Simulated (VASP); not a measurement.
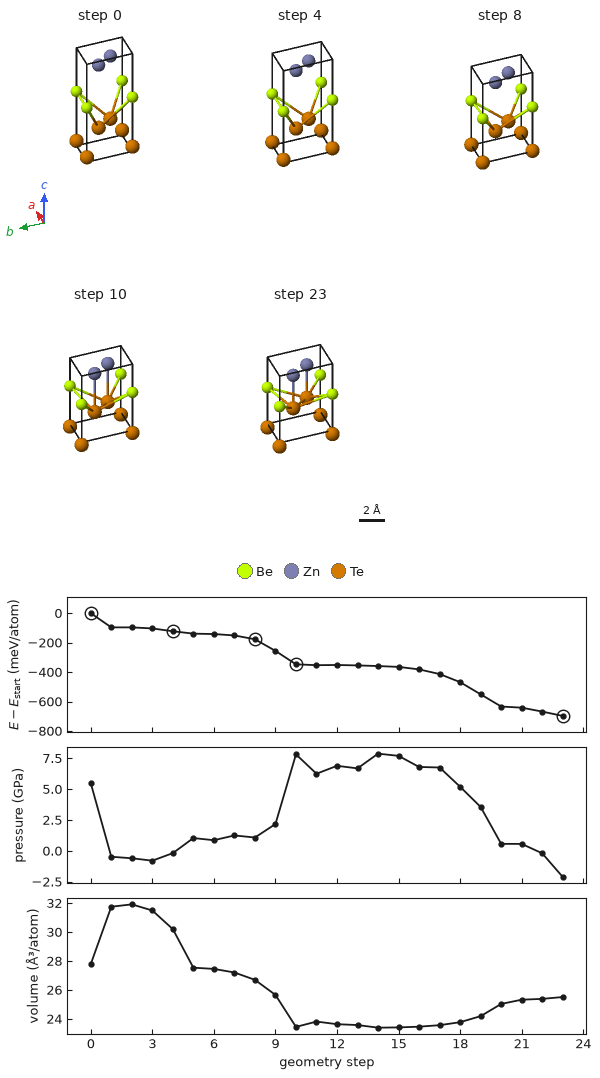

Frames of a relaxation of solid BeZn2Te3 (a generated structure, set up in P6mm), marked on the history of the run. Style: ball-and-stick. Shown: the cell of the calculation, from a free direction.

The run lets cell and atoms move.

Theory: VASP 6.6.1, Kohn-Sham DFT of a periodic cell, PBE, VASP PAW PBE potentials, recommended.

The input:
```
PREC = Normal ; ENCUT = 520
EDIFF = 1E-4 ; ISMEAR = 0
SIGMA = 0.15 ; LREAL = F
LASPH = T ; NELM = 60
ALGO = Fast ; ISIF = 3
LWAVE = F ; LCHARG = F
GGA = PE ; IBRION = 2
NSW = 24 ; EDIFFG = -0.08
```

Launched with:
```bash
cat potpaw_PBE.64/Be/POTCAR potpaw_PBE.64/Zn/POTCAR potpaw_PBE.64/Te/POTCAR > POTCAR
mpirun -np 1 vasp_std > vasp.out
```

**What happens along the run?**

The relaxation stopped without meeting its thresholds, so the last structure isn't shown to be converged. Over 23 geometry steps the energy falls by 698 meV per atom. Largest force component: 0.93 eV/Å at the start, 1.3 eV/Å at the end. The pressure goes from 5.48 to −2.11 GPa. The largest move relative to the cell is that of a Te atom, 0.59 Å along −c. By element the largest moves are Te 0.59 Å, Zn 0.25 Å, Be 0.06 Å. The drawn cell changes as follows: a = b 4.829 → 5.603 Å (+16.0 %), c 8.256 → 5.630 Å (−31.8 %); the volume changes by −8.2 %. Some distances before and after: Te–Zn 5.290 → 2.778 Å, Be–Te 4.080 → 2.258 Å, Te–Te 3.280 → 3.993 Å, Te–Te 2.788 → 3.235 Å. New bonds form, among them: Be–Te (4.08 → 2.26 Å), Te–Zn (5.29 → 2.78 Å). The space group stays P6mm (No. 183). From step 0 to 4: a Te atom moves most (0.12 Å), volume +8.7 %, energy −123 meV per atom. From step 4 to 8: a Te atom moves most (0.18 Å), volume −11.6 %, energy −54.5 meV per atom. From step 8 to 10: a Te atom moves most (0.25 Å), volume −12.2 %, energy −170 meV per atom. From step 10 to 23: Te atoms move most (0.31 Å), volume +8.8 %, energy −351 meV per atom.

The PBE cell relaxation behind this (6 atoms in its input) lasted 2.9 min of wall time on one MPI rank of Intel Xeon 6975P-C (Granite Rapids). The host was shared with other jobs.
